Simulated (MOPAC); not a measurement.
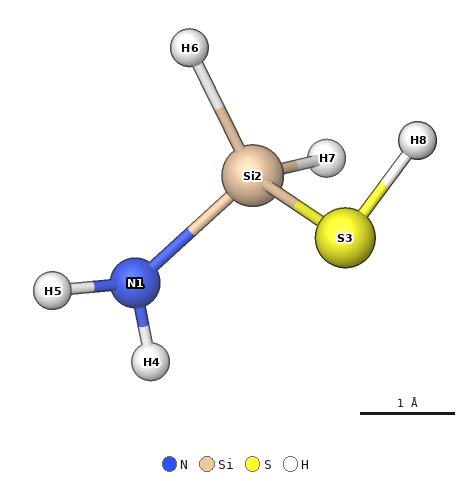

Figure 1. The input geometry (ball-and-stick view, seen at a tilt; atoms are numbered from 1 in the order of the input).

**SiNH₅S: geometry relaxation**

SiNH₅S, SMILES N[SiH2]S, computed with PM6-DH+, closed shell, dispersion DH+ (MOPAC 23.2.5).

The atoms were displaced at random from an optimised geometry.

The input (job.py)
```python
from ase.calculators.mopac import MOPAC
from ase.optimize import BFGS
from ase.io import read

molecule = read("mol.xyz")
pm = MOPAC(label="job", method="PM6-DH+", task="1SCF GRADIENTS THREADS=1 AUX(PRECISION=6)")
molecule.calc = pm
opt = BFGS(molecule, trajectory="opt.traj")
done = opt.run(fmax=0.05, steps=80)
print("converged:", done)
energy = molecule.get_potential_energy()
print("E =", round(energy, 6), "eV")
print("forces (eV/A):")
for sym, f in zip(molecule.get_chemical_symbols(), molecule.get_forces()):
    print(f"{sym:2s} {f[0]:10.5f} {f[1]:10.5f} {f[2]:10.5f}")
print("dipole (e A):", molecule.get_dipole_moment().round(4))
print("final positions (A):")
for atom in molecule:
    print(f"{atom.symbol:2s} {atom.x:11.6f} {atom.y:11.6f} {atom.z:11.6f}")
```

File mol.xyz
```
8

N     -0.768661     0.512590    -1.171634
Si     0.467873     0.065854     0.003171
S     -0.400832    -1.117579     1.545517
H     -1.195662    -0.081907    -1.699066
H     -1.510994     1.221265    -0.942944
H      0.928716     1.376834     0.824325
H      1.502541    -0.510594    -0.689579
H      0.747311    -1.213821     2.148115
```

Run on 1 thread of Intel Xeon @ 2.50GHz (Skylake/Cascade Lake), 192 GiB of memory available, shared host.

Run as:
```bash
export ASE_MOPAC_COMMAND="mopac PREFIX.mop > /dev/null 2>&1"
python job.py
```

Log
```
Step          Energy          fmax
BFGS:    0        -0.613416        3.870134
BFGS:    1        -1.082183        1.643333
BFGS:    2        -1.167761        0.687695
BFGS:    3        -1.191204        0.544045
BFGS:    4        -1.219321        0.632378
BFGS:    5        -1.239579        0.504071
BFGS:    6        -1.250356        0.262852
BFGS:    7        -1.256140        0.211005
BFGS:    8        -1.263264        0.338387
BFGS:    9        -1.271149        0.391448
BFGS:   10        -1.277056        0.249301
BFGS:   11        -1.280015        0.151330
BFGS:   12        -1.281690        0.118983
BFGS:   13        -1.283692        0.190156
BFGS:   14        -1.285612        0.168768
BFGS:   15        -1.286588        0.069374
BFGS:   16        -1.286922        0.051418
BFGS:   17        -1.287155        0.053078
BFGS:   18        -1.287506        0.080927
BFGS:   19        -1.287872        0.068662
BFGS:   20        -1.288094        0.049208
converged: True
E = -1.288094 eV
forces (eV/A):
N    -0.00843   -0.01035   -0.01459
Si    0.00811    0.01809   -0.01010
S    -0.01499   -0.01586    0.04410
H     0.01732    0.00575   -0.00829
H    -0.00154    0.00987    0.01423
H    -0.00584   -0.01967   -0.01016
H     0.00153    0.00681   -0.00122
H     0.00384    0.00535   -0.01397
dipole (e A): [-0.0044  0.248  -0.3358]
final positions (A):
N    -0.844168    0.519976   -1.060503
Si    0.413242    0.141169    0.041374
S    -0.334253   -1.172545    1.552519
H    -1.144098   -0.065355   -1.829777
H    -1.483509    1.299158   -0.976391
H     0.887461    1.379712    0.658362
H     1.490853   -0.534602   -0.677750
H     0.784765   -1.314871    2.310072
```

Trajectory as extended XYZ (Å, eV, eV/Å), 13 of the 21 frames kept, from step=0 to step=20
```
8
Properties=species:S:1:pos:R:3:forces:R:3 step=0 energy=-0.61342
N    -0.7687    0.5126   -1.1716    0.7924   2.1901   3.0909
Si    0.4679    0.0659    0.0032   -1.2426   3.1376   1.0553
S    -0.4008   -1.1176    1.5455   -1.3749  -0.0966  -0.8401
H    -1.1957   -0.0819   -1.6991   -1.2077  -2.3435  -2.4302
H    -1.5110    1.2213   -0.9429    0.8884  -0.1626  -0.0595
H     0.9287    1.3768    0.8243   -0.5069  -1.6558  -1.2698
H     1.5025   -0.5106   -0.6896    1.1630  -0.7783  -0.6291
H     0.7473   -1.2138    2.1481    1.4883  -0.2908   1.0824
8
Properties=species:S:1:pos:R:3:forces:R:3 step=2 energy=-1.16776
N    -0.7717    0.5469   -1.1148   -0.4688  -0.4568   0.2111
Si    0.4483    0.1420    0.0351   -0.0467   0.2550  -0.0398
S    -0.4244   -1.1206    1.5276    0.3143  -0.0359  -0.0491
H    -1.2094   -0.1251   -1.7471    0.4343   0.0269  -0.1352
H    -1.4907    1.2256   -0.9426   -0.0194   0.5256   0.0517
H     0.9151    1.3335    0.7891   -0.0529  -0.1995  -0.3711
H     1.5275   -0.5281   -0.7016   -0.0361   0.0178   0.1716
H     0.7756   -1.2215    2.1723   -0.1246  -0.1331   0.1608
8
Properties=species:S:1:pos:R:3:forces:R:3 step=3 energy=-1.19120
N    -0.7820    0.5406   -1.1066   -0.3778  -0.3314   0.2084
Si    0.4462    0.1540    0.0378   -0.0572  -0.2149  -0.2516
S    -0.4202   -1.1216    1.5252    0.3231  -0.0124  -0.0386
H    -1.2017   -0.1279   -1.7535    0.3635   0.0763  -0.0844
H    -1.4892    1.2362   -0.9415   -0.0273   0.4013  -0.0094
H     0.9127    1.3254    0.7786    0.0441   0.1012  -0.1979
H     1.5290   -0.5294   -0.6994   -0.1357   0.1073   0.2292
H     0.7755   -1.2247    2.1774   -0.1325  -0.1274   0.1442
8
Properties=species:S:1:pos:R:3:forces:R:3 step=5 energy=-1.23958
N    -0.8239    0.5166   -1.0741   -0.0837   0.1112   0.1542
Si    0.4373    0.1608    0.0293   -0.0744  -0.4848  -0.1164
S    -0.3963   -1.1246    1.5165    0.0680  -0.0634  -0.0180
H    -1.1690   -0.1303   -1.7742    0.0125   0.1522  -0.0702
H    -1.4854    1.2760   -0.9425    0.0148  -0.0632  -0.1699
H     0.9117    1.3193    0.7464    0.1088   0.3727  -0.0478
H     1.5246   -0.5256   -0.6823   -0.0880   0.0861   0.0824
H     0.7712   -1.2395    2.1989    0.0421  -0.1108   0.1856
8
Properties=species:S:1:pos:R:3:forces:R:3 step=7 energy=-1.25614
N    -0.8461    0.5095   -1.0544    0.0929   0.0559  -0.0125
Si    0.4303    0.1462    0.0243   -0.0211   0.0538   0.1726
S    -0.3825   -1.1309    1.5133   -0.0107  -0.1697   0.1120
H    -1.1540   -0.1217   -1.7863   -0.0942   0.1852  -0.0366
H    -1.4838    1.2905   -0.9516   -0.0360  -0.1015  -0.1447
H     0.9153    1.3321    0.7271   -0.0054   0.1000  -0.1589
H     1.5199   -0.5211   -0.6725    0.0347  -0.0370  -0.0754
H     0.7712   -1.2518    2.2179    0.0399  -0.0868   0.1434
8
Properties=species:S:1:pos:R:3:forces:R:3 step=8 energy=-1.26326
N    -0.8518    0.5089   -1.0469    0.1222  -0.0110  -0.1014
Si    0.4266    0.1392    0.0272    0.0277   0.2679   0.2049
S    -0.3771   -1.1392    1.5158    0.0104  -0.1877   0.1690
H    -1.1513   -0.1113   -1.7920   -0.0808   0.1484  -0.0193
H    -1.4845    1.2923   -0.9607   -0.0549  -0.0383  -0.0792
H     0.9172    1.3426    0.7146   -0.0621  -0.0423  -0.1844
H     1.5186   -0.5201   -0.6707    0.0362  -0.0637  -0.0916
H     0.7725   -1.2598    2.2307    0.0013  -0.0733   0.1021
8
Properties=species:S:1:pos:R:3:forces:R:3 step=10 energy=-1.27706
N    -0.8561    0.5094   -1.0377    0.0783  -0.0124  -0.1846
Si    0.4206    0.1357    0.0412    0.0345   0.2446   0.0336
S    -0.3648   -1.1660    1.5303    0.0749  -0.0720   0.1174
H    -1.1504   -0.0827   -1.8050    0.0095  -0.0188  -0.0100
H    -1.4884    1.2933   -0.9832   -0.0164   0.0622   0.0868
H     0.9181    1.3640    0.6805   -0.0939  -0.1169  -0.0863
H     1.5159   -0.5204   -0.6710   -0.0624  -0.0317  -0.0123
H     0.7754   -1.2807    2.2628   -0.0244  -0.0550   0.0554
8
Properties=species:S:1:pos:R:3:forces:R:3 step=12 energy=-1.28169
N    -0.8526    0.5117   -1.0435    0.0323   0.0743  -0.0871
Si    0.4193    0.1431    0.0458   -0.0515  -0.0707  -0.0799
S    -0.3580   -1.1767    1.5394    0.0611   0.0483  -0.0166
H    -1.1505   -0.0759   -1.8102    0.0270  -0.0649  -0.0344
H    -1.4897    1.2952   -0.9857    0.0313   0.0205   0.0888
H     0.9142    1.3670    0.6672   -0.0367   0.0385   0.0228
H     1.5113   -0.5217   -0.6714   -0.0917   0.0050   0.0303
H     0.7763   -1.2901    2.2762    0.0282  -0.0511   0.0761
8
Properties=species:S:1:pos:R:3:forces:R:3 step=13 energy=-1.28369
N    -0.8501    0.5146   -1.0495    0.0161   0.0867  -0.0251
Si    0.4173    0.1458    0.0455   -0.0714  -0.1587  -0.0766
S    -0.3527   -1.1798    1.5431    0.0391   0.0813  -0.0580
H    -1.1494   -0.0754   -1.8135    0.0165  -0.0459  -0.0405
H    -1.4892    1.2973   -0.9832    0.0409  -0.0125   0.0546
H     0.9108    1.3683    0.6618   -0.0187   0.0895   0.0533
H     1.5063   -0.5223   -0.6707   -0.0688   0.0015   0.0194
H     0.7773   -1.2958    2.2843    0.0462  -0.0420   0.0729
8
Properties=species:S:1:pos:R:3:forces:R:3 step=15 energy=-1.28659
N    -0.8458    0.5216   -1.0606   -0.0009   0.0086   0.0363
Si    0.4112    0.1446    0.0432   -0.0129  -0.0680  -0.0039
S    -0.3412   -1.1826    1.5479    0.0102   0.0619  -0.0269
H    -1.1463   -0.0743   -1.8211   -0.0021   0.0238  -0.0265
H    -1.4872    1.3009   -0.9779    0.0189  -0.0250  -0.0092
H     0.9036    1.3745    0.6533   -0.0347   0.0429   0.0421
H     1.4952   -0.5240   -0.6692   -0.0001  -0.0329  -0.0291
H     0.7808   -1.3081    2.3022    0.0217  -0.0112   0.0173
8
Properties=species:S:1:pos:R:3:forces:R:3 step=17 energy=-1.28716
N    -0.8452    0.5223   -1.0609   -0.0036  -0.0360   0.0079
Si    0.4104    0.1419    0.0428    0.0356   0.0390   0.0058
S    -0.3390   -1.1799    1.5478    0.0068   0.0152   0.0307
H    -1.1458   -0.0727   -1.8232    0.0055   0.0342  -0.0123
H    -1.4862    1.3003   -0.9774    0.0010   0.0018  -0.0043
H     0.9005    1.3770    0.6544   -0.0479  -0.0182   0.0111
H     1.4936   -0.5261   -0.6707    0.0055  -0.0336  -0.0310
H     0.7820   -1.3102    2.3052   -0.0029  -0.0024  -0.0078
8
Properties=species:S:1:pos:R:3:forces:R:3 step=18 energy=-1.28751
N    -0.8448    0.5218   -1.0605   -0.0074  -0.0417  -0.0099
Si    0.4110    0.1409    0.0425    0.0456   0.0669  -0.0021
S    -0.3377   -1.1773    1.5484    0.0008  -0.0087   0.0545
H    -1.1456   -0.0705   -1.8249    0.0128   0.0282  -0.0067
H    -1.4854    1.2996   -0.9773   -0.0036   0.0132   0.0048
H     0.8969    1.3782    0.6560   -0.0420  -0.0364  -0.0031
H     1.4930   -0.5286   -0.6728    0.0027  -0.0226  -0.0221
H     0.7828   -1.3114    2.3065   -0.0088   0.0011  -0.0155
8
Properties=species:S:1:pos:R:3:forces:R:3 step=20 energy=-1.28809
N    -0.8442    0.5200   -1.0605   -0.0084  -0.0103  -0.0146
Si    0.4132    0.1412    0.0414    0.0081   0.0181  -0.0101
S    -0.3343   -1.1725    1.5525   -0.0150  -0.0159   0.0441
H    -1.1441   -0.0654   -1.8298    0.0173   0.0057  -0.0083
H    -1.4835    1.2992   -0.9764   -0.0015   0.0099   0.0142
H     0.8875    1.3797    0.6584   -0.0058  -0.0197  -0.0102
H     1.4909   -0.5346   -0.6777    0.0015   0.0068  -0.0012
H     0.7848   -1.3149    2.3101    0.0038   0.0053  -0.0140
```

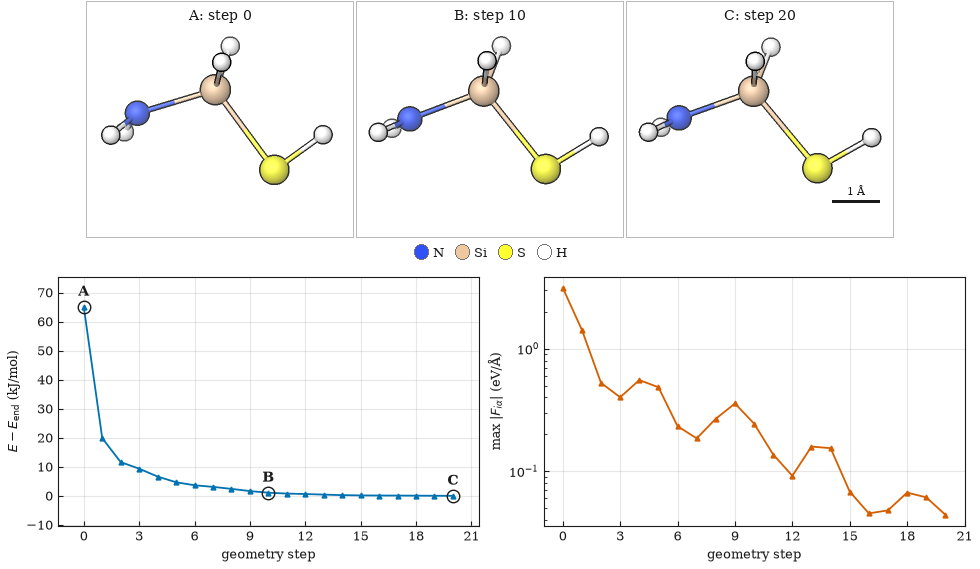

Figure 2. Frames of the relaxation (ball-and-stick view, seen at a tilt) above the curves, on which the letters mark them (steps are counted from 0).

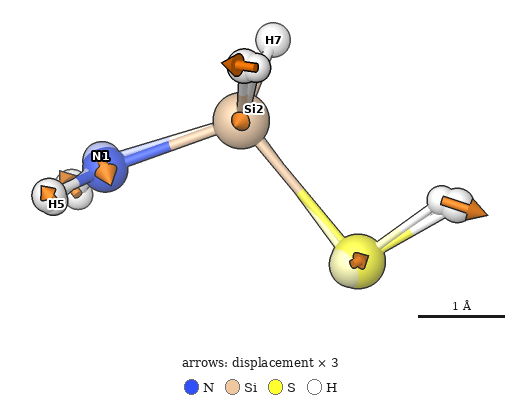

Figure 3. Start (faint) and end (solid) with the displacements as orange arrows, magnified 3 times (ball-and-stick view, seen at a tilt). The two geometries are laid on each other by the best rigid fit. The atom that moves furthest after the best rigid fit is H8 (0.19 Å). By element the largest moves are H 0.19 Å, N 0.13 Å, Si 0.10 Å, S 0.09 Å. Among the contacts that change: Si2–H6 1.614 → 1.463 Å, N1–H4 0.902 → 1.012 Å, Si2–H7 1.372 → 1.461 Å, S3–H8 1.300 → 1.359 Å. Among the angles that change: Si2–S3–H8 91.0° → 99.8°, S3–Si2–H6 101.5° → 109.6°, S3–Si2–H7 116.1° → 108.8°. The energy falls by 65.1 kJ/mol in 20 geometry steps. The largest force component goes from 3.1 to 0.044 eV/Å. (Atoms are counted from 1 in the order of the input.)

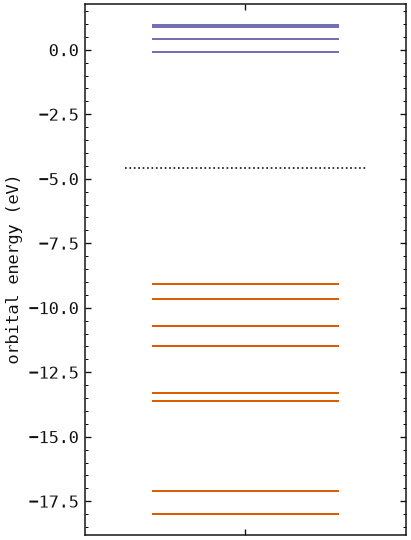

Figure 4. Orbital energies near the frontier; the dotted line parts filled from empty levels, and levels within 0.02 eV of each other stand side by side. Highest filled −9.07 eV, lowest empty −0.08 eV, 8.99 eV apart.

Summary

```json
{"quantity": "outcome", "value": "converged"}
{"quantity": "total energy", "value": "−18.242697 hartree"}
{"quantity": "dispersion energy", "value": "−0.000480 hartree"}
{"quantity": "heat of formation", "value": "−29.70 kcal/mol"}
{"quantity": "basis functions", "value": "27"}
{"quantity": "largest force", "value": "0.049 eV/Å"}
{"quantity": "HOMO", "value": "−9.07 eV"}
{"quantity": "LUMO", "value": "−0.08 eV"}
{"quantity": "dipole moment", "value": "2.01 D"}
{"quantity": "wall time", "value": "1.8 s"}
{"quantity": "peak memory", "value": "0.12 GiB"}
```

Notes

MOPAC's energies along a path are heats of formation.
